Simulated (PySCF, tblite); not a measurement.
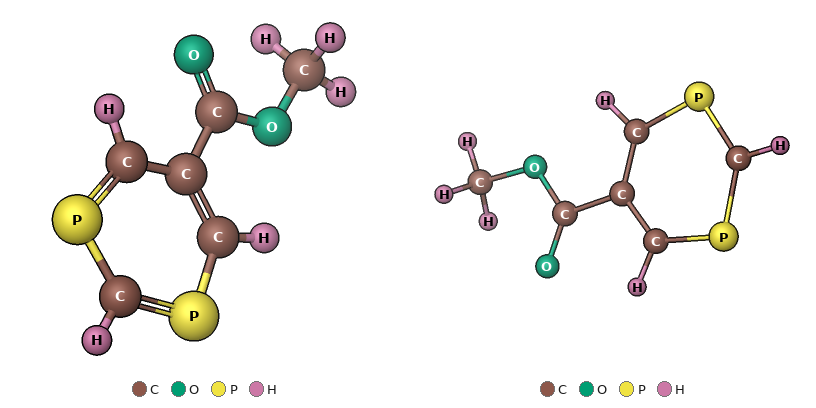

The same structure drawn twice, from different directions.

Computed geometry: GFN2-xTB optimisation. A GFN2-xTB frequency run at this geometry shows a minimum.

Give the formula.

Answer. C₆H₆O₂P₂, 16 atoms: 6 carbon, 6 hydrogen, 2 oxygen and 2 phosphorus.

Does it have rings?

Answer. Independent rings (smallest set): 1 of 6 members, 1 of them aromatic.

The parts below concern this one geometry. Atoms keep their numbers from picture to picture.

## Symmetry

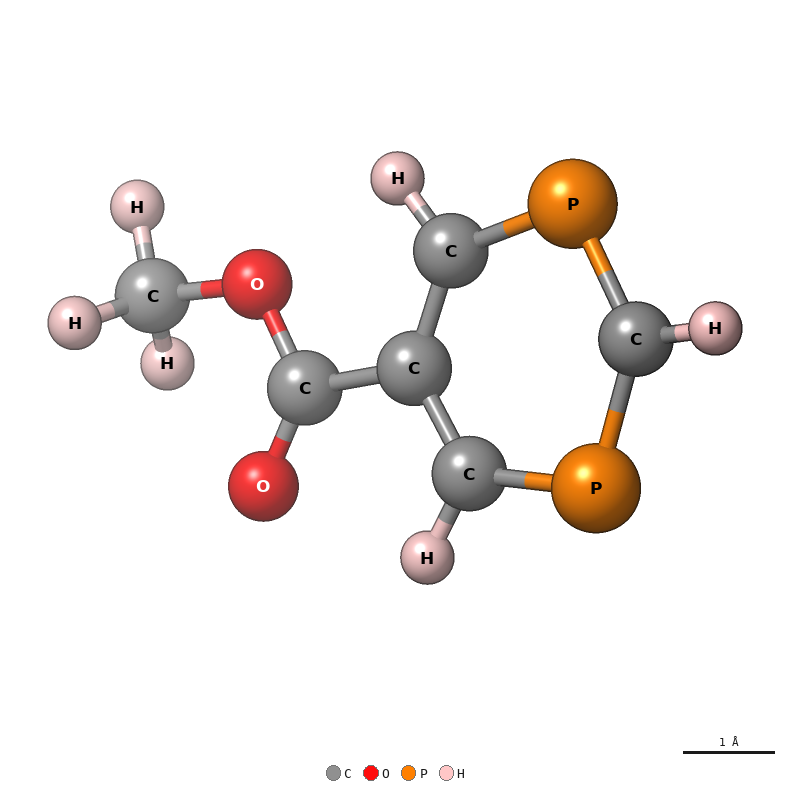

Distant atoms are faded towards the background colour. A GFN2-xTB frequency run at this geometry shows a minimum. Masses are those of the most abundant isotopes; constants are for the rigid equilibrium geometry.

Classify the rotor and give the rotational constants (cm⁻¹).

Answer. An asymmetric top (C1): A = 0.0665, B = 0.0206, C = 0.0158 cm⁻¹. Ray's parameter κ is −0.81, nearer the prolate limit.

## Electronic properties

A GFN2-xTB frequency run at this geometry shows a minimum. Level of theory: PBE0/pcSseg-1, gas phase (PySCF 2.14.0).

What is the HOMO energy (Kohn–Sham orbital)?

Answer. −7.55 eV.

Give the LUMO energy (Kohn–Sham orbital) at this level.

Answer. −2.39 eV.

Estimate the dipole moment.

Answer. 2.09 D.

## NMR shielding

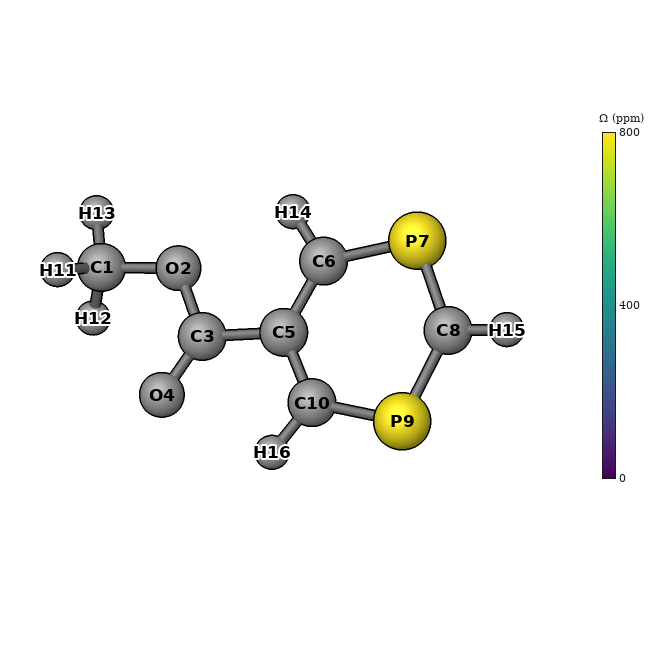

The P atoms are coloured by the span of their shielding tensor. A GFN2-xTB frequency run at this geometry shows a minimum. Method: GIAO PBE0/pcSseg-1 NMR shielding, non-relativistic, gas phase (PySCF 2.14.0). Principal shieldings σ11 ≤ σ22 ≤ σ33, span Ω = σ33 − σ11, skew κ = 3(σiso − σ22)/Ω.

Give the shielding tensors of the P atoms.

```tsv
atom	σ11	σ22	σ33	σiso	Ω	κ
P7	−276.7	−91.8	518.1	49.8	794.8	0.53
P9	−276.8	−89.6	516.6	50.1	793.3	0.53
```

Shieldings and span in ppm.

## Charges

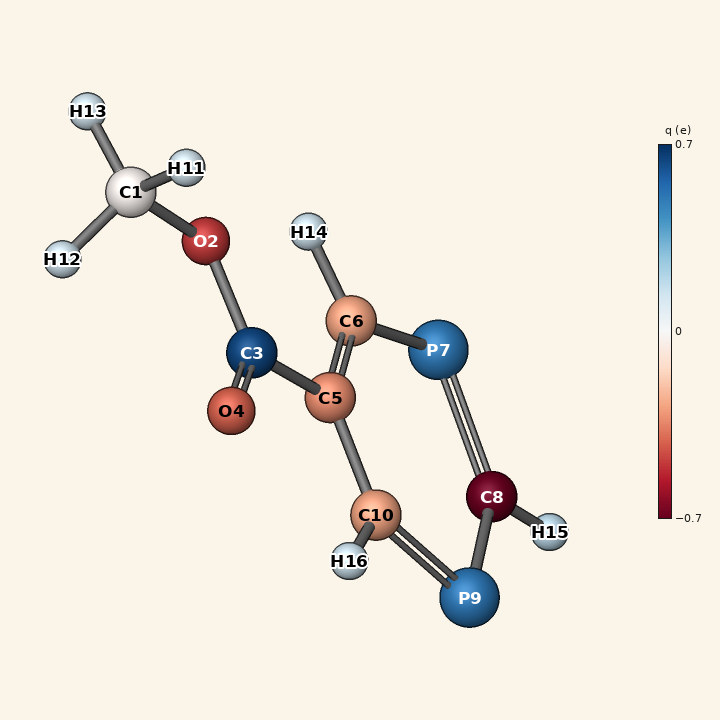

Atoms are coloured by their Mulliken charges. A GFN2-xTB frequency run at this geometry shows a minimum. Level of theory: PBE0/pcSseg-1, gas phase (PySCF 2.14.0).

Give the Mulliken charges atom by atom.

| atom | value (e) |
| --- | --- |
| C1 | −0.02 |
| O2 | −0.49 |
| C3 | 0.64 |
| O4 | −0.41 |
| C5 | −0.33 |
| C6 | −0.27 |
| P7 | 0.50 |
| C8 | −0.69 |
| P9 | 0.51 |
| C10 | −0.28 |
| H11 | 0.12 |
| H12 | 0.13 |
| H13 | 0.13 |
| H14 | 0.14 |
| H15 | 0.18 |
| H16 | 0.14 |

## Quadrupole coupling

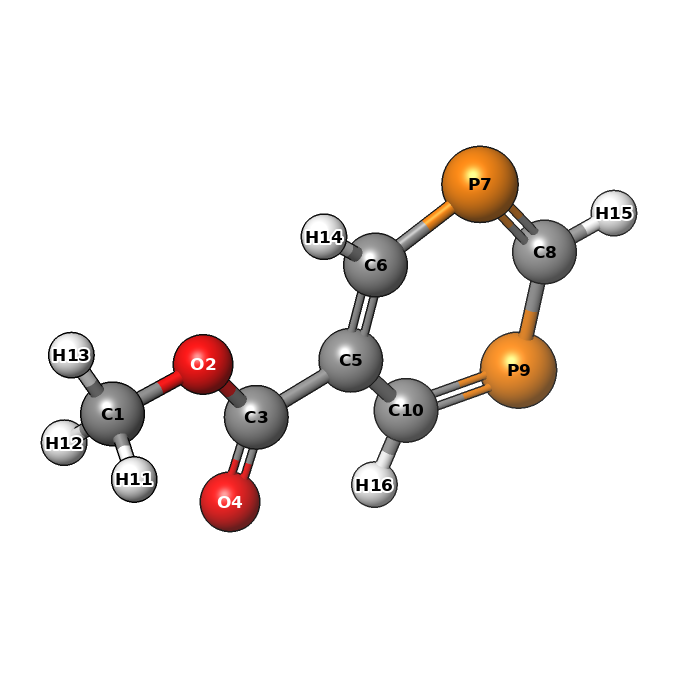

A GFN2-xTB frequency run at this geometry shows a minimum. Electric field gradients from the ground-state density, PBE0/pcSseg-1 (PySCF 2.14.0), non-relativistic apart from any core potentials.

Give the largest field-gradient component, the quadrupole coupling constant and the asymmetry for 17O at O2 (Q = −25.6 mb), 17O at O4 (Q = −25.6 mb), 2H at H11 (Q = 2.86 mb), 2H at H12 (Q = 2.86 mb).

```
atom  V_zz (a.u.)  e²qQ/h (MHz)     η
  O2        1.732        −10.42  0.37
  O4       −1.602          9.64  0.16
 H11        0.296         0.199  0.10
 H12        0.294         0.198  0.11
```

Mulliken values depend strongly on the basis set and can even reverse the polarity of a bond. The geometry is semi-empirical. Around P such bond lengths and angles can be off by a tenth of an ångström or more and by several degrees, and values that hang on the shape move with them.

Wall time with 16 atoms in the input: PBE0/pcSseg-1 NMR shielding in PySCF, 58 s, on one thread of Arm Neoverse V1. Time covers all that its run computed. The hosts were shared with other jobs, which can slow a run.
